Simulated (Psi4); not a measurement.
**BH2O (SMILES B[O]): UCCSD/DZVP (density fitting, IEF-PCM methanol)**

What is the energy change on altering one bond length of BH2O at UCCSD/DZVP (density fitting, IEF-PCM methanol)? 

Program for the calculation: Psi4 1.11.

7 further runs of the same task are left out: 4 that didn't finish, 3 set aside as unsound or not needed.

## 1. The structure to begin with

BH2O: 4 atoms, total charge 0, spin state doublet. SMILES: `B[O]`. The shape is that of a PBE0-D4/def2-TZVP optimisation.

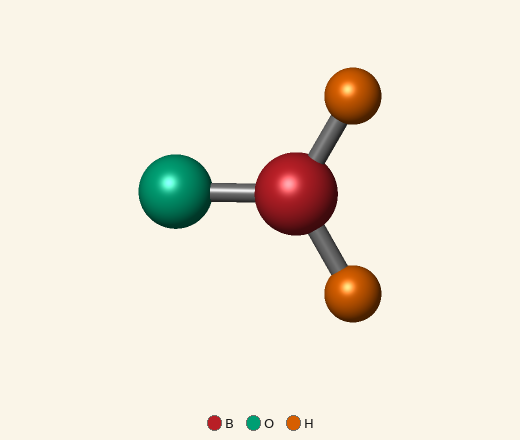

Viewed from a chosen angle; boron red, oxygen teal, hydrogen orange.

## 2. A single-point energy at UCCSD/DZVP (density fitting, IEF-PCM methanol)

File calc.dat:

```
memory 1.6 GB

molecule {
  0 2
  B
  O 1 1.281246
  H 1 1.211128 2 119.88052
  H 1 1.211253 3 120.24942 2 179.9998
  symmetry c1
  no_reorient
  no_com
}

set {
  basis DZVP
  reference uhf
  scf_type df
  freeze_core true
  pcm true
}

pcm = {
  Units = Angstrom
  Medium {
    SolverType = IEFPCM
    Solvent = Methanol
  }
  Cavity {
    Type = GePol
    RadiiSet = UFF
    Scaling = False
    Area = 0.3
    Mode = Implicit
  }
}

energy("ccsd")
```

On the command line:

```console
psi4 -n 1 calc.dat calc.out
```

calc.out:

```text
[...]
  Running in c1 symmetry.
[...]
  Nuclear repulsion =   25.066185074059344
[...]
  Multiplicity = 2
[...]
  Nalpha       = 8
  Nbeta        = 7
[...]
    Number of basis functions: 32
[...]
   @DF-UHF iter   1:  -100.55071849512535   -9.00639e-01   1.42543e-02 DIIS/ADIIS
[...]
   @DF-UHF iter  15:  -100.70497098140260   -8.65441e-12   7.41729e-09 DIIS
[...]
   @S^2 Observed:                7.676129216E-01
[...]
    Orbital Energies [Eh]
    ---------------------
    Alpha Occupied:
       1A    -20.638114     2A     -7.632895     3A     -1.430584
       4A     -0.737807     5A     -0.717407     6A     -0.611989
       7A     -0.605224     8A     -0.477370
    Alpha Virtual:
       9A      0.111236    10A      0.185118    11A      0.204678
      12A      0.300867    13A      0.382863    14A      0.408635
      15A      0.500631    16A      0.678144    17A      0.775350
      18A      0.813681    19A      0.823400    20A      0.980252
      21A      1.001177    22A      1.020584    23A      1.170810
      24A      1.438272    25A      1.611737    26A      1.832422
[...]
  @DF-UHF Final Energy:  -100.70497098140260
   => Energetics <=
    Nuclear Repulsion Energy =             25.0661850740593444
    One-Electron Energy =                -186.8112154932305486
    Two-Electron Energy =                  61.0422219831247617
    PCM Polarization Energy =              -0.0021625453561609
    Total Energy =                       -100.7049709814025960
  UHF NO Occupations:
  HONO-2 :    6  A 1.9975237
[...]
 Multipole Moments:
 ------------------------------------------------------------------------------------
     Multipole            Electronic (a.u.)      Nuclear  (a.u.)        Total (a.u.)
 ------------------------------------------------------------------------------------
 L = 1.  Multiply by 2.5417464519 to convert [e a0] to [Debye]
 Dipole X            :          0.0000043           -0.0000033            0.0000010
 Dipole Y            :          0.0003092           -0.0001978            0.0001113
 Dipole Z            :          1.2682082           -1.7401977           -0.4719896
 Magnitude           :                                                    0.4719896
[...]
      * MP2 total energy                      = -100.914087630505264
[...]
      * CCSD total energy                     = -100.946093111617529
[...]
```

It took 2.4 s on 1 thread of Intel Xeon 6975P-C (Granite Rapids), shared host; peak memory 0.2 GiB.

## 3. The distorted shape, same level

File calc.dat:

```
memory 1.6 GB

molecule mol {
  0 2
  B      0.79277412     0.41700586    -0.15454747
  O      2.73238902    -0.20754862     1.15314301
  H     -1.98912572    -1.11059204     0.28648248
  H      0.95340084     2.09659444    -1.70128830
  units bohr
  symmetry c1
  no_reorient
  no_com
}

set globals {
  basis       DZVP
  reference   uhf
  scf_type    df
  freeze_core true
  pcm         true
}

pcm = {
  Units = Angstrom
  Medium {
    SolverType = IEFPCM
    Solvent = Methanol
  }
  Cavity {
    Type = GePol
    RadiiSet = UFF
    Scaling = False
    Area = 0.3
    Mode = Implicit
  }
}

energy_value, wavefunction = energy("ccsd", return_wfn=True)
```

On the command line:

```console
psi4 -n 1 calc.dat calc.out
```

calc.out:

```text
[...]
  Running in c1 symmetry.
[...]
  Nuclear repulsion =   24.074603308528431
[...]
  Multiplicity = 2
[...]
  Nalpha       = 8
  Nbeta        = 7
[...]
    Number of basis functions: 32
[...]
   @DF-UHF iter   1:  -100.48825973582679   -9.65645e-01   1.62454e-02 ADIIS/DIIS
[...]
   @DF-UHF iter  20:  -100.65198793995022   -1.62004e-12   6.06143e-09 DIIS
[...]
   @S^2 Observed:                8.630275532E-01
[...]
    Orbital Energies [Eh]
    ---------------------
    Alpha Occupied:
       1A    -20.642379     2A     -7.669992     3A     -1.428240
       4A     -0.730800     5A     -0.700005     6A     -0.606196
       7A     -0.588765     8A     -0.457010
    Alpha Virtual:
       9A      0.109724    10A      0.184600    11A      0.195331
      12A      0.222569    13A      0.375651    14A      0.435713
      15A      0.458713    16A      0.683533    17A      0.774448
      18A      0.812766    19A      0.822858    20A      0.961631
      21A      0.992242    22A      1.037127    23A      1.170386
      24A      1.222496    25A      1.599327    26A      1.634159
[...]
  @DF-UHF Final Energy:  -100.65198793995022
   => Energetics <=
    Nuclear Repulsion Energy =             24.0746033085284310
    One-Electron Energy =                -184.7685474641131975
    Two-Electron Energy =                  60.0445725284353955
    PCM Polarization Energy =              -0.0026163128008435
    Total Energy =                       -100.6519879399502173
  UHF NO Occupations:
  HONO-2 :    6  A 1.9965659
[...]
 Multipole Moments:
 ------------------------------------------------------------------------------------
     Multipole            Electronic (a.u.)      Nuclear  (a.u.)        Total (a.u.)
 ------------------------------------------------------------------------------------
 L = 1.  Multiply by 2.5417464519 to convert [e a0] to [Debye]
 Dipole X            :        -25.0926591           24.7872579           -0.3054012
 Dipole Y            :         -1.1277087            1.4106427            0.2829341
 Dipole Z            :         -7.4199635            7.0376009           -0.3823626
 Magnitude           :                                                    0.5652634
[...]
      * MP2 total energy                      = -100.869728731725871
[...]
      * CCSD total energy                     = -100.908293763588787
[...]
```

Run time: 2.8 s. Hardware: 1 thread of Intel Xeon 6975P-C (Granite Rapids), shared host; peak memory 0.2 GiB.

## 4. Results

Level: UCCSD/DZVP (density fitting, IEF-PCM methanol), 2 core orbitals frozen.

| quantity | value |
| --- | --- |
| first shape: total energy | -100.94609 Eh |
| first shape: HOMO energy (Hartree–Fock orbitals) (highest over α and β) | -12.99 eV |
| first shape: LUMO energy (Hartree–Fock orbitals) (lowest over α and β) | 1.58 eV |
| first shape: correlation energy (2 core orbitals frozen) | -241.1 mEh |
| first shape: solvent term in the energy | -5.7 kJ/mol |
| first shape: ⟨S²⟩ of the reference determinant | 0.768 |
| first shape: T1 diagnostic | 0.065 |
| distorted shape: total energy | -100.90829 Eh |
| distorted shape: HOMO energy (Hartree–Fock orbitals) (highest over α and β) | -12.13 eV |
| distorted shape: LUMO energy (Hartree–Fock orbitals) (lowest over α and β) | 0.72 eV |
| distorted shape: correlation energy (2 core orbitals frozen) | -256.3 mEh |
| distorted shape: solvent term in the energy | -6.9 kJ/mol |
| distorted shape: ⟨S²⟩ of the reference determinant | 0.863 |
| distorted shape: T1 diagnostic | 0.087 |
| energy change with the B1–H3 bond stretched from 1.211 to 1.696 Å | 1.029 eV |

What this shows: With the B1–H3 bond stretched from 1.211 to 1.696 Å the energy rises by 1.03 eV (99 kJ/mol). The first shape isn't relaxed at this level, so the change isn't measured from a minimum. The T1 diagnostic (first shape) of 0.065 is above the customary mark for such species, so a single reference may not serve. ⟨S²⟩ (distorted shape) is 0.86 where a pure doublet has 0.75: the reference is spin-contaminated. The T1 diagnostic (distorted shape) of 0.087 is above the customary mark for such species, so a single reference may not serve.
